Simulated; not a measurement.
CH₆ClGa: several calculations on one system

## 1. Relaxation

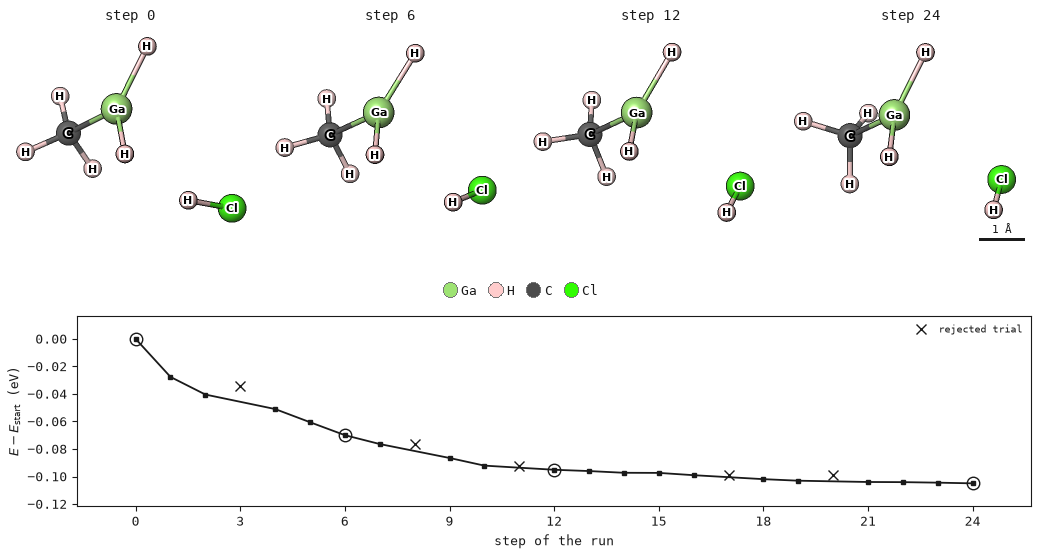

Frames of a relaxation of CH6ClGa, marked on the history of the run. Style: ball-and-stick. Shown from a free direction.

The run was meant to prepare an end point of a later path (reaction) calculation, from a guessed geometry; whether the relaxed structure still is that end point isn't judged here.

All numbers below come from RKS B3LYP-D4/def2-SVP.

The input:
```yaml
crystal:
  periodic: [false, false, false]
  atoms:
    - { symbol: Ga, position_ang: [0.025908, 0.214105, -0.09853] }
    - { symbol: H, position_ang: [0.06003, 0.239689, 1.479694] }
    - { symbol: H, position_ang: [1.428522, 0.320425, -0.810591] }
    - { symbol: C, position_ang: [-1.712339, 0.09027, -1.02089] }
    - { symbol: H, position_ang: [-2.13776, -0.909308, -0.826946] }
    - { symbol: H, position_ang: [-2.421231, 0.830762, -0.616364] }
    - { symbol: H, position_ang: [-1.625892, 0.231213, -2.107938] }
    - { symbol: Cl, position_ang: [0.069922, -2.839131, 1.4765] }
    - { symbol: H, position_ang: [0.000741, -1.571224, 1.903365] }
basis:
  gaussian: { orbitals: def2-SVP }
hamiltonian:
  xc: b3lyp
  dispersion: d4
relax:
  f_tol: 0.03
  max_steps: 50
```

Run as
```bash
dft run input.yaml --threads 2 --pin off --max-ram 3072MiB --backend cpu --events-out ev --progress --plain --runs-dir out
```

Question: What happens along the run?

Answer: Over 19 accepted moves (24 points after the start) the energy falls by 0.105 eV. Largest force component: 0.98 eV/Å at the start, 0.013 eV/Å at the end. The line search rejected the trial steps at points 3, 8, 11, 17, 20 of the run, counted from 0. The forces were under the threshold at step 12 (counted from 0), but the run went on from there. The atom that moves furthest after the best rigid fit is H7 (0.76 Å). By element the largest moves are H 0.76 Å, Cl 0.74 Å, Ga 0.18 Å, C 0.07 Å. Near-neighbour distances that change, for instance: Ga1–Cl8 3.436 → 2.890 Å, Cl8–H9 1.340 → 1.293 Å, Ga1–C4 1.972 → 1.983 Å, Ga1–H2 1.579 → 1.586 Å. Among the angles between lasting bonds that change: H3–Ga1–C4 125.3° → 121.3°, Ga1–C4–H5 108.3° → 111.6°, H2–Ga1–H3 115.5° → 118.2°. Among other motions, groups turn about Ga1–C4 by about 35°. Cost: 69 s on 2 threads of Intel(R) Xeon(R) Platinum 8259CL CPU @ 2.50GHz (Skylake/Cascade Lake) (shared host), peak memory 0.22 GiB. From step 0 to 6: Cl8 moves most (0.49 Å), energy −0.070 eV. From step 6 to 12: H9 moves most (0.38 Å), energy −0.025 eV. From step 12 to 24: H atoms move most (0.48 Å), energy −0.010 eV.

```
step  E − E(0), eV  largest force component, eV/Å      note
   0        0.0000                         0.9797          
   1       -0.0277                         0.5900          
   2       -0.0405                         0.6638          
   3       -0.0340                         0.8424  rejected
   4       -0.0510                         0.4985          
   5       -0.0606                         0.3497          
   6       -0.0700                         0.3118          
   7       -0.0764                         0.1122          
   8       -0.0763                         0.7493  rejected
   9       -0.0865                         0.0914          
  10       -0.0921                         0.0740          
  11       -0.0921                         0.3474  rejected
  12       -0.0951                         0.0235          
  13       -0.0960                         0.1321          
  14       -0.0973                         0.0580          
  15       -0.0974                         0.0584          
  16       -0.0990                         0.1323          
  17       -0.0988                         0.1954  rejected
  18       -0.1019                         0.0303          
  19       -0.1030                         0.0088          
  20       -0.0988                         0.3492  rejected
  21       -0.1040                         0.0458          
  22       -0.1041                         0.1201          
  23       -0.1045                         0.0422          
  24       -0.1050                         0.0131
```

## 2. Relaxation

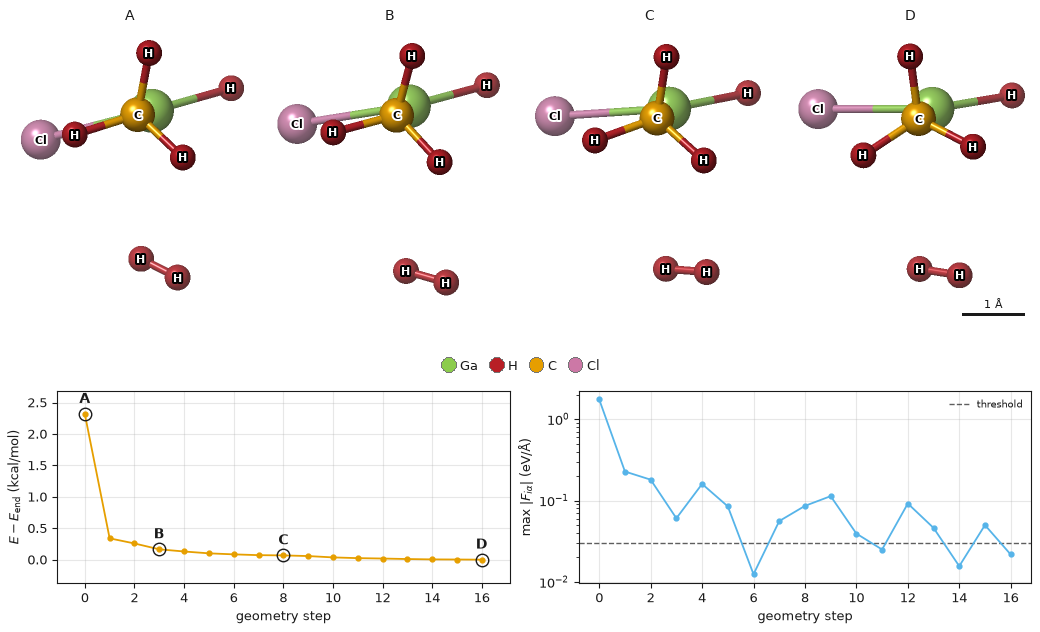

Frames of a relaxation of CH$_{6}$ClGa, marked on the history of the run. Style: ball-and-stick. Shown from a free direction.

The run was meant to prepare an end point of a later path (reaction) calculation, from a guessed geometry; whether the relaxed structure still is that end point isn't judged here.

Level of theory: RKS B3LYP-D4/def2-SVP.

Input
```yaml
crystal:
  periodic: [false, false, false]
  atoms:
    - { symbol: Ga, position_ang: [0.083494, -0.595393, -0.440996] }
    - { symbol: H, position_ang: [-0.123623, 0.103946, 2.23097] }
    - { symbol: H, position_ang: [1.414454, 0.206157, -0.586382] }
    - { symbol: C, position_ang: [-1.720873, -0.061622, -1.008922] }
    - { symbol: H, position_ang: [-2.462666, -0.829355, -0.739476] }
    - { symbol: H, position_ang: [-1.992032, 0.894399, -0.5333] }
    - { symbol: H, position_ang: [-1.733451, 0.089852, -2.100094] }
    - { symbol: Cl, position_ang: [0.261959, -2.609074, 0.489874] }
    - { symbol: H, position_ang: [-0.039361, -0.592111, 2.066625] }
basis:
  gaussian: { orbitals: def2-SVP }
hamiltonian:
  xc: b3lyp
  dispersion: d4
relax:
  f_tol: 0.03
  max_steps: 50
```

Command:
```bash
dft run input.yaml --threads 2 --pin off --max-ram 3072MiB --backend cpu --events-out ev --progress --plain --runs-dir out
```

What happens along the run?

The largest move after the best rigid fit is that of Cl8, 0.50 Å. By element the largest moves are Cl 0.50 Å, H 0.37 Å, C 0.09 Å, Ga 0.06 Å. Some distances before and after: H2–H9 0.720 → 0.762 Å, Ga1–Cl8 2.226 → 2.187 Å, Ga1–H3 1.560 → 1.565 Å. Bond angles that change, for instance: H3–Ga1–C4 128.1° → 130.4°. Among other motions, groups turn about Ga1–C4 by about 25°. The energy falls by 2.32 kcal/mol in 16 geometry steps. The largest force component goes from 1.7 to 0.022 eV/Å. The forces were under the threshold at step 6 (counted from 0), but the run went on from there. The run took 45 s on 2 threads of Intel(R) Xeon(R) Platinum 8259CL CPU @ 2.50GHz (Skylake/Cascade Lake), with other jobs on the host, peak memory 0.22 GiB. From step 0 to 3: Cl8 moves most (0.26 Å), energy −2.15 kcal/mol. From step 3 to 8: H2 moves most (0.20 Å), energy −0.10 kcal/mol. From step 8 to 16: H atoms move most (0.28 Å), energy −0.07 kcal/mol.

```json
{"step": "0", "E − E(0), kcal/mol": "0.00", "largest force component, eV/Å": "1.7446"}
{"step": "1", "E − E(0), kcal/mol": "-1.98", "largest force component, eV/Å": "0.2274"}
{"step": "2", "E − E(0), kcal/mol": "-2.06", "largest force component, eV/Å": "0.1805"}
{"step": "3", "E − E(0), kcal/mol": "-2.15", "largest force component, eV/Å": "0.0606"}
{"step": "4", "E − E(0), kcal/mol": "-2.19", "largest force component, eV/Å": "0.1600"}
{"step": "5", "E − E(0), kcal/mol": "-2.22", "largest force component, eV/Å": "0.0849"}
{"step": "6", "E − E(0), kcal/mol": "-2.23", "largest force component, eV/Å": "0.0124"}
{"step": "7", "E − E(0), kcal/mol": "-2.24", "largest force component, eV/Å": "0.0560"}
{"step": "8", "E − E(0), kcal/mol": "-2.25", "largest force component, eV/Å": "0.0860"}
{"step": "9", "E − E(0), kcal/mol": "-2.26", "largest force component, eV/Å": "0.1133"}
{"step": "10", "E − E(0), kcal/mol": "-2.28", "largest force component, eV/Å": "0.0393"}
{"step": "11", "E − E(0), kcal/mol": "-2.29", "largest force component, eV/Å": "0.0250"}
{"step": "12", "E − E(0), kcal/mol": "-2.30", "largest force component, eV/Å": "0.0920"}
{"step": "13", "E − E(0), kcal/mol": "-2.31", "largest force component, eV/Å": "0.0462"}
{"step": "14", "E − E(0), kcal/mol": "-2.31", "largest force component, eV/Å": "0.0156"}
{"step": "15", "E − E(0), kcal/mol": "-2.31", "largest force component, eV/Å": "0.0500"}
{"step": "16", "E − E(0), kcal/mol": "-2.32", "largest force component, eV/Å": "0.0218"}
```

Limits of the set-up: the start holds two separate molecules, 2.5 Å apart at their closest, whose relative position is a soft coordinate.

## 3. Path

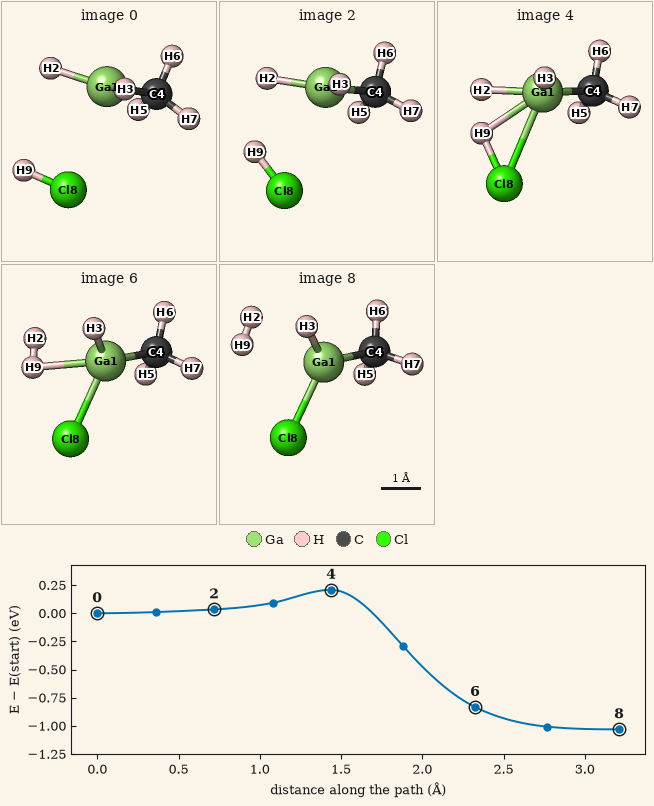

NEB run on CH$_{6}$ClGa, made up at the start of CH₅Ga and HCl. Images are numbered from 0 (start) to 8 (end). The picture is a ball-and-stick view, seen from a free direction.

All numbers below come from RKS B3LYP-D4/def2-SVP. Set-up: 7 movable images; climbing image; force threshold 0.03 eV/Å; iteration limit 60; starting path through a guess of the saddle point.

### Describe the mechanism and the energy profile.

The highest point, image 4, lies 0.21 eV above the start and 1.24 eV above the end; the end is at −1.03 eV relative to the start. Breaking: Cl8–H9 (1.29 → 1.50 at the top → 3.13 Å), Ga1–H2 (1.59 → 1.70 at the top → 2.74 Å). Forming: Ga1–Cl8 (2.89 → 2.60 at the top → 2.19 Å), H2–H9 (2.77 → 1.16 at the top → 0.76 Å). The band converged in 10 iterations, with a climbing image at the top.

Cost: 3.4 min on 2 threads of Intel(R) Xeon(R) Platinum 8259CL CPU @ 2.50GHz (Skylake/Cascade Lake), on a shared host, peak memory 0.25 GiB.
